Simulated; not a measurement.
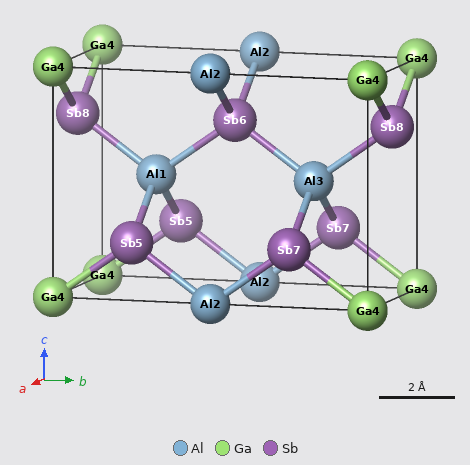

The input geometry (ball-and-stick view of the cell of the calculation, seen slightly off an axis; atoms are numbered from 1 in the order of the input). An atom can appear more than once, as a periodic image.

## Geometry relaxation, with input and output: Al3GaSb4

- system: Al3GaSb4 (Pmm2, 8 atoms in the cell)
- method: DFT, PBE, plane waves, PAW, no spin polarisation

The structure was made by a generator, so it may or may not be a known phase. Figures and captions count atoms from 1; the log counts them from 0 in places.

Input
```yaml
crystal:
  lattice:
    - [4.405174, 0.0, 0.0]
    - [0.0, 8.8019689, 0.0]
    - [0.0, 0.0, 6.2132639]
  atoms:
    - { symbol: Al, position: [0.5, 0.249645, 0.499932] }
    - { symbol: Al, position: [0.0, 0.5, 0.999582] }
    - { symbol: Al, position: [0.5, 0.750355, 0.499932] }
    - { symbol: Ga, position: [0.0, 0.0, 0.000106] }
    - { symbol: Sb, position: [0.0, 0.249803, 0.25013] }
    - { symbol: Sb, position: [0.5, 0.5, 0.74965] }
    - { symbol: Sb, position: [0.0, 0.750197, 0.25013] }
    - { symbol: Sb, position: [0.5, 0.0, 0.750537] }
basis:
  ecutwfc: 420
kpoints:
  mp_grid: { grid: [6, 4, 6] }
hamiltonian:
  xc: pbe
scf:
  occupations: { method: gaussian, width: 0.02 }
  lower_state_search: standard
output:
  forces: true
  eigenvalues: true
  stress: true
relax:
  adjacent_minimum: "off"
  f_tol: 0.01
  max_steps: 80
  cell: { stress_tol: 0.05 }
```

Machine: 4 threads of Arm Neoverse V2, 112 GiB of memory available, shared host.

Command:
```bash
dft run input.yaml --threads 4 --pin off --max-ram 8192MiB --backend cpu --events-out ev --progress --plain --runs-dir out
```

Output
```
Engine: dft, aarch64-unknown-linux-gnu
Pseudopotentials: kind: paw
Pseudopotential: Al, paw, valence charge 3, recommended cutoff 420 eV (normal), Al.paw
Pseudopotential: Ga, paw, valence charge 13, recommended cutoff 420 eV (normal), Ga.paw
Pseudopotential: Sb, paw, valence charge 15, recommended cutoff 420 eV (normal), Sb.paw
Functional definition: PBE
  parameter kappa = 0.804
  parameter beta = 0.06672455060314922
  exchange = pbe_x(kappa = kappa, mu = beta*pi^2/3)
  correlation = pbe_c(beta = beta)
Crystal: 8 atoms, lattice volume = 240.914 Å³
Basis set: ecut = 420 eV, 4739 PW (Γ), exchange–correlation on 60×120×90 points (8 copies of the dense FFT grid, shifted against one another)
Bands: 50, of which v1, the nominal top of the filled ones, is band 41 counted from 1 (40 counted from 0)
Symmetry: 4 space group operations
Space group: Pmm2 (ITA 25), of the structure as read, at distance tolerance 6.2e-5 Å
k-points: 48 of 144 (time reversal used)
Non-local potential: Al, projectors of the file, l = 0: 2, l = 1: 2, l = 2: 1
Non-local potential: Ga, projectors of the file, l = 0: 2, l = 1: 2, l = 2: 3, l = 3: 1
Non-local potential: Sb, projectors of the file, l = 0: 2, l = 1: 2, l = 2: 2, l = 3: 2
PAW form: soft (Blöchl's): semilocal exchange-correlation on the pseudo side does not see the compensation charge
PAW one-centre angular grid: Al, 110 points (default); XC on 64 Gauss nodes
PAW one-centre angular grid: Ga, 590 points (default); XC on 64 Gauss nodes
PAW one-centre angular grid: Sb, 590 points (default); XC on 64 Gauss nodes
Initial density: superposition of atomic densities (neutral atoms: chi_scale 0, normalization atom), corrected by the library's trained network
Initial wavefunctions: pseudopotential atomic-orbital guess
Functional: x = pbe(κ = 0.804, μ = 0.2195149727645171), c = pbe(β = 0.06672455060314922)
SCF iter   1: F=—  HF=-31334.828931 eV  |F-HF|=—  |Δ(HF+E_count)|=         —  Δρ=1.62e-3  dr2=1.24e-2  ethr=1.77e-3  ⟨swp⟩=7.8  Hψ=9823  notcnv=0  defer=2
preconditioner: auto → Resta (q_TF=auto, 2.280 Å⁻¹)  ε∞=3.5  [insulator: Δε(μ)=0.693 eV  Ē_g=9.815 eV  σ=0.020 eV  W_gap=1.00  n_scr=52 (ndim 8)  ℏωp=15.5 eV  f_vac=0.035  D(μ)=0.00/eV (n_scr^D=0)  ε∞_Penn≈3.5]
SCF iter   2: F=—  HF=-31334.823896 eV  |F-HF|=—  |Δ(HF+E_count)|=   5.03e-3  Δρ=9.81e-4  dr2=5.01e-3  ethr=1.52e-5  ⟨swp⟩=2.3  Hψ=4307  notcnv=0  defer=142
SCF iter   3: F=—  HF=-31334.824297 eV  |F-HF|=—  |Δ(HF+E_count)|=   4.01e-4  Δρ=6.89e-4  dr2=9.17e-4  ethr=6.11e-6  ⟨swp⟩=2.0  Hψ=3765  notcnv=0  defer=142
SCF iter   4: F=—  HF=-31334.823720 eV  |F-HF|=—  |Δ(HF+E_count)|=   5.78e-4  Δρ=2.35e-4  dr2=1.78e-4  ethr=1.12e-6  ⟨swp⟩=2.0  Hψ=3490  notcnv=0  defer=142
SCF iter   5: F=—  HF=-31334.823764 eV  |F-HF|=—  |Δ(HF+E_count)|=   4.45e-5  Δρ=9.78e-5  dr2=3.45e-5  ethr=2.17e-7  ⟨swp⟩=2.2  Hψ=4210  notcnv=0  defer=142
SCF iter   6: F=—  HF=-31334.823798 eV  |F-HF|=—  |Δ(HF+E_count)|=   3.41e-5  Δρ=3.94e-5  dr2=3.69e-6  ethr=4.21e-8  ⟨swp⟩=2.0  Hψ=3250  notcnv=0  defer=142
SCF iter   7: F=—  HF=-31334.823803 eV  |F-HF|=—  |Δ(HF+E_count)|=   4.74e-6  Δρ=6.69e-6  dr2=1.22e-7  ethr=4.50e-9  ⟨swp⟩=2.6  Hψ=3940  notcnv=0  defer=142
SCF iter   8: F=-31334.823803 eV  HF=-31334.823803 eV  |F-HF|=7.26e-9  |Δ(HF+E_count)|=   3.52e-7  Δρ=1.61e-6  dr2=1.02e-8  ethr=1.22e-10  ⟨swp⟩=11.4  Hψ=10250  notcnv=0
SCF 1 converged in 8 iterations: F = -31334.823803 eV  dr2 = 1.02e-8
  greatest PAW one-centre occupation: 0.995 electrons in one spin orbital (limit 2), on the Sb atom at site 7 (counted from 0), in its partial waves of l = 2
relax step   1: F+E_penalty+E_count = -31334.82380333 eV  Δ(F+E_penalty+E_count) = +0.000e0 eV  max|allowed force component| = 1.397e-3 eV/Å  Δτ_max = 0.0000 Å  P = +0.000 GPa  Ω = 240.914 Å³  (8 SCF iters, dr2 threshold 1.00e-7 eV, accepted)
Initial density: handed on by an earlier stage of this run
Initial wavefunctions: pseudopotential atomic-orbital guess (no wavefunctions were taken with the density)
iter 1 solved again at ethr=3.69e-7 eV; its pass at ethr=3.10e-3 eV (dr2=3.03e-4 eV) is discarded
SCF iter   1: F=—  HF=-31334.823797 eV  |F-HF|=—  |Δ(HF+E_count)|=         —  Δρ=2.22e-6  dr2=1.67e-8  ethr=3.69e-7  ⟨swp⟩=3.3  Hψ=16311  notcnv=0
eigensolver tolerance schedule: the retry pair's looser diagonalisation over-reported the residual by 18067.22 of it (diagonalisation noise at an unbounded share of the residual, at the tolerance the schedule requests for it); recorded, not acted on — ethr = c·dr2/N_el stays at c = 1.0e-1
preconditioner: auto → Resta (q_TF=auto, 2.280 Å⁻¹)  ε∞=3.5  [insulator: Δε(μ)=0.705 eV  Ē_g=9.817 eV  σ=0.020 eV  W_gap=1.00  n_scr=52 (ndim 8)  ℏωp=15.5 eV  f_vac=0.028  D(μ)=0.00/eV (n_scr^D=0)  ε∞_Penn≈3.5]
SCF iter   2: F=—  HF=-31334.823803 eV  |F-HF|=—  |Δ(HF+E_count)|=   6.23e-6  Δρ=1.18e-6  dr2=6.89e-9  ethr=2.04e-11  ⟨swp⟩=4.3  Hψ=5852  notcnv=0
SCF iter   3: F=—  HF=-31334.823803 eV  |F-HF|=—  |Δ(HF+E_count)|=   2.63e-9  Δρ=6.83e-7  dr2=2.04e-9  ethr=8.40e-12  ⟨swp⟩=2.0  Hψ=2885  notcnv=0
SCF iter   4: F=—  HF=-31334.823803 eV  |F-HF|=—  |Δ(HF+E_count)|=   3.82e-9  Δρ=2.25e-7  dr2=2.62e-10  ethr=2.48e-12  ⟨swp⟩=2.0  Hψ=3168  notcnv=0
SCF iter   5: F=—  HF=-31334.823803 eV  |F-HF|=—  |Δ(HF+E_count)|=  5.49e-10  Δρ=1.61e-7  dr2=1.18e-10  ethr=1.00e-12  ⟨swp⟩=5.9  Hψ=8625  notcnv=0
SCF iter   6: F=-31334.823803 eV  HF=-31334.823803 eV  |F-HF|=7.28e-12  |Δ(HF+E_count)|=  2.91e-11  Δρ=9.62e-8  dr2=2.77e-11  ethr=1.00e-12  ⟨swp⟩=4.1  Hψ=7539  notcnv=0
SCF 2 converged in 6 iterations: F = -31334.823803 eV  dr2 = 2.77e-11
relax step   2: F+E_penalty+E_count = -31334.82380333 eV  Δ(F+E_penalty+E_count) = -6.177e-9 eV  max|allowed force component| = 1.396e-3 eV/Å  Δτ_max = 0.0000 Å  P = +0.000 GPa  Ω = 240.914 Å³  stress off target by 4.25e-4 GPa  SCF on the basis re-selected at this cell (its energy is not comparable with the rows above)  (6 SCF iters)
```

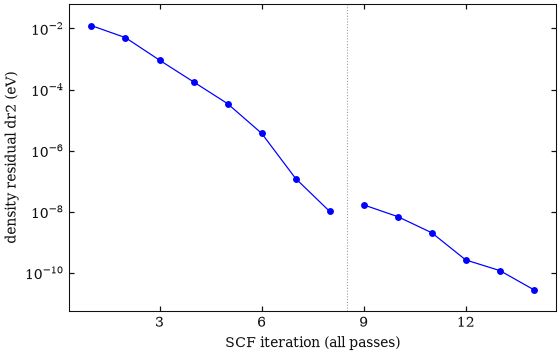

Convergence of the self-consistent field: density residual dr2 against the SCF iteration. The dotted lines part the SCF passes of the relaxation: geometry steps, rejected trials and re-solves on a re-selected basis. The passes take 8 and 6 iterations.

```
basis re-selected at this cell: Δ(F+E_penalty+E_count) = -6.177e-9 eV, ΔP = +0.000 GPa vs the last step (what re-selecting the basis moved, of the pressure what is left beyond the Pulay correction that the steps carried, after the strain that the cell walked since its last selection, with what the two solves' SCF thresholds leave and, on support functions, any second-order correction that the steps lacked; it is no measure of the basis error at this ecutwfc). This SCF's stress stands 4.25e-4 GPa from its target on what of the cell is left free (relax.cell.stress_tol is 5.00e-2 GPa) and its largest allowed force component is 1.40e-3 eV/Å (relax.f_tol is 1.00e-2 eV/Å): within both
SCF converged after 6 iterations
Free energy (F): -31334.823803 eV
Harris-Foulkes:  -31334.823803 eV  (|F-HF|=7.28e-12)
Internal energy: -31334.823803 eV  (E = F + TS)
E sigma→0 (E₀):  -31334.823803 eV
Fermi energy:    6.461880 eV
--- Per-component energies (eV) ---
  E_band       = -918.070896
  E_kinetic    = 1008.562250
  E_local      = -10376.135715  (includes V_loc(G=0)·N_el)
  E_nonlocal   = 1909.398561
  E_hartree    = 4738.474653
  E_xc         = -737.969848
  E_vxc        = -524.654392  (∫ρ·V_xc dr)
  E_paw        = -21698.900875  (= ΣΔE_a)
  E_vpaw       = -2412.191093  (= ΣTr[D̂ρ^β])
  E_aug_tail   = -0.000128  (compensation charges beyond the density's cutoff)
  E_ewald      = -6178.252701
  E_smearing   = -0.000000  (= −TS)
  E_closure    = 0.000000  (closes the sum)
  Σ components = -31334.823803   (vs F -31334.823803, Δ=0.00e0)
--- Forces (eV/Å), atoms counted from 1 ---
  atom   1  Al     0.00000000    -0.00028068    -0.00139556
  atom   2  Al     0.00000000     0.00000000     0.00051373
  atom   3  Al     0.00000000     0.00028068    -0.00139556
  atom   4  Ga     0.00000000     0.00000000    -0.00000141
  atom   5  Sb     0.00000000    -0.00054946     0.00082081
  atom   6  Sb     0.00000000     0.00000000     0.00059179
  atom   7  Sb     0.00000000     0.00054946     0.00082081
  atom   8  Sb     0.00000000     0.00000000     0.00004553
  max |Σ_I F_I| component: 1.31e-7 eV/Å
--- Stress (GPa, compression-positive) ---
        0.000084       0.000000       0.000000
        0.000000      -0.000273       0.000000
        0.000000       0.000000       0.000425
  P = ⅓ Tr σ = 0.0001 GPa (0.001 kbar)
--- Band table (eV; the first three rows and the last of 48) ---
  k-point 0: bands = ["-22.2283", "-22.2270", "-22.2096", "-22.2022", "-22.1974", "-22.1840", "-22.1822", "-22.1745", "-22.1712", "-22.1706", "-22.1704", "-22.1551", "-22.1548", "-22.1531", "-22.1525", "-22.1302", "-22.1299", "-22.1283", "-22.1142", "-22.1119", "-8.6032", "-8.5948", "-8.5831", "-8.5568", "-8.5522", "-4.5577", "-3.3235", "-3.2288", "-2.5860", "0.3585", "1.3417", "1.6299", "3.3505", "3.3588", "3.9267", "3.9374", "5.0991", "5.1222", "6.1029", "6.1082", "6.1091", "6.8907", "7.4101", "7.5095", "8.4459", "8.5062", "9.1229", "9.1231", "9.1277", "10.6998"]
  k-point 1: bands = ["-22.2283", "-22.2270", "-22.2096", "-22.2022", "-22.1974", "-22.1840", "-22.1822", "-22.1745", "-22.1712", "-22.1706", "-22.1704", "-22.1551", "-22.1548", "-22.1532", "-22.1525", "-22.1302", "-22.1299", "-22.1283", "-22.1142", "-22.1119", "-8.6032", "-8.5949", "-8.5831", "-8.5567", "-8.5522", "-4.4745", "-3.3058", "-3.2091", "-2.8229", "0.6197", "1.1907", "1.3440", "3.7668", "3.8133", "4.0181", "4.0294", "5.1133", "5.1385", "5.1689", "5.8300", "5.8351", "7.2366", "7.6964", "7.9170", "8.3314", "8.3701", "8.8948", "9.5130", "9.5167", "10.0900"]
  k-point 2: bands = ["-22.2282", "-22.2270", "-22.2095", "-22.2022", "-22.1974", "-22.1840", "-22.1823", "-22.1744", "-22.1712", "-22.1706", "-22.1704", "-22.1551", "-22.1548", "-22.1532", "-22.1525", "-22.1302", "-22.1299", "-22.1283", "-22.1142", "-22.1119", "-8.6034", "-8.5952", "-8.5832", "-8.5566", "-8.5522", "-4.2309", "-3.3571", "-3.2233", "-3.1682", "0.5871", "0.9477", "1.6949", "3.9151", "4.2870", "4.2971", "4.6505", "4.6639", "5.1425", "5.1557", "5.2809", "5.2938", "7.2373", "7.5616", "7.7902", "8.2345", "8.3953", "9.1000", "9.7567", "9.8723", "9.9618"]
  k-point 47: bands = ["-22.2295", "-22.2231", "-22.2095", "-22.2030", "-22.1971", "-22.1825", "-22.1819", "-22.1722", "-22.1718", "-22.1716", "-22.1716", "-22.1537", "-22.1537", "-22.1525", "-22.1525", "-22.1298", "-22.1295", "-22.1273", "-22.1130", "-22.1127", "-8.6039", "-8.5937", "-8.5834", "-8.5562", "-8.5540", "-3.0154", "-2.9167", "-2.8955", "-2.8705", "0.2050", "0.9390", "0.9401", "0.9460", "3.3722", "3.4741", "3.4977", "3.5110", "4.5143", "4.5298", "4.5442", "4.5731", "8.3968", "8.8101", "8.8228", "8.9822", "9.4923", "9.5252", "9.6326", "9.6424", "11.4442"]
--- Relaxed structure (1 steps of the walk, 1 accepted, 1 SCFs on fresh bases) ---
  F+E_penalty+E_count = -31334.82380333 eV   max|allowed force component| = 1.396e-3 eV/Å   (the final SCF, on the basis selected at the relaxed cell)
  cell:  # Å, volume = 240.9144 Å³
    - [4.405174, 0.0, 0.0]
    - [0.0, 8.8019689, 0.0]
    - [0.0, 0.0, 6.2132639]
  atoms:
    - { symbol: Al, position: [0.5, 0.24964500000000003, 0.49993200000000004] }
    - { symbol: Al, position: [0.0, 0.5, 0.9995820000000001] }
    - { symbol: Al, position: [0.5, 0.750355, 0.49993200000000004] }
    - { symbol: Ga, position: [0.0, 0.0, 0.00010600000000000002] }
    - { symbol: Sb, position: [0.0, 0.24980300000000003, 0.25013] }
    - { symbol: Sb, position: [0.5, 0.5, 0.74965] }
    - { symbol: Sb, position: [0.0, 0.750197, 0.25013] }
    - { symbol: Sb, position: [0.5, 0.0, 0.750537] }
```

Trajectory as extended XYZ (Å, eV, eV/Å), 2 frames, from step=1 to step=2
```
8
Lattice="4.4052 0.0000 0.0000 0.0000 8.8020 0.0000 0.0000 0.0000 6.2133" Properties=species:S:1:pos:R:3:forces:R:3 step=1 energy=-31334.82380 pressure_GPa=0.00
Al    2.2026    2.1974    3.1062    0.0000  -0.0003  -0.0014
Al    0.0000    4.4010    6.2107    0.0000   0.0000   0.0005
Al    2.2026    6.6046    3.1062    0.0000   0.0003  -0.0014
Ga    0.0000    0.0000    0.0007    0.0000   0.0000   0.0000
Sb    0.0000    2.1988    1.5541    0.0000  -0.0005   0.0008
Sb    2.2026    4.4010    4.6578    0.0000   0.0000   0.0006
Sb    0.0000    6.6032    1.5541    0.0000   0.0005   0.0008
Sb    2.2026    0.0000    4.6633    0.0000   0.0000   0.0001
8
Lattice="4.4052 0.0000 0.0000 0.0000 8.8020 0.0000 0.0000 0.0000 6.2133" Properties=species:S:1:pos:R:3:forces:R:3 step=2 energy=-31334.82380 pressure_GPa=0.00
Al    2.2026    2.1974    3.1062    0.0000  -0.0003  -0.0014
Al    0.0000    4.4010    6.2107    0.0000   0.0000   0.0005
Al    2.2026    6.6046    3.1062    0.0000   0.0003  -0.0014
Ga    0.0000    0.0000    0.0007    0.0000   0.0000   0.0000
Sb    0.0000    2.1988    1.5541    0.0000  -0.0005   0.0008
Sb    2.2026    4.4010    4.6578    0.0000   0.0000   0.0006
Sb    0.0000    6.6032    1.5541    0.0000   0.0005   0.0008
Sb    2.2026    0.0000    4.6633    0.0000   0.0000   0.0000
```

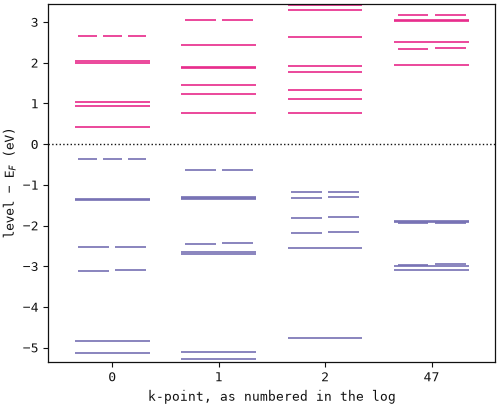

Kohn–Sham levels near the Fermi level (dotted) at the few k-points that the log prints; levels within 0.02 eV of each other stand side by side. Among these points the highest filled and lowest empty levels are 0.78 eV apart; the gap on the full mesh, 0.71 eV, has an edge at a point that isn't printed.

Summary

| quantity | value |
| --- | --- |
| outcome | converged |
| space group (tolerance 0.01 Å) | Pmm2 (25) |
| electrons treated | 82 |
| free energy | −31334.8238 eV |
| Fermi energy | 6.462 eV |
| gap on the k-point mesh | 0.71 eV |
| pressure | 0.00 GPa |
| final volume | 240.91 Å³ |
| largest force (length of the vector) at the end | 0.001 eV/Å |
| final cell | a = 4.405 Å, b = 8.802 Å, c = 6.213 Å, α = 90.00°, β = 90.00°, γ = 90.00° |
| wall time | 30 s (CPU time 2 min) |
| peak memory | 0.83 GiB |

Notes

Settings chosen away from the usual ones: scf.lower_state_search set to standard.
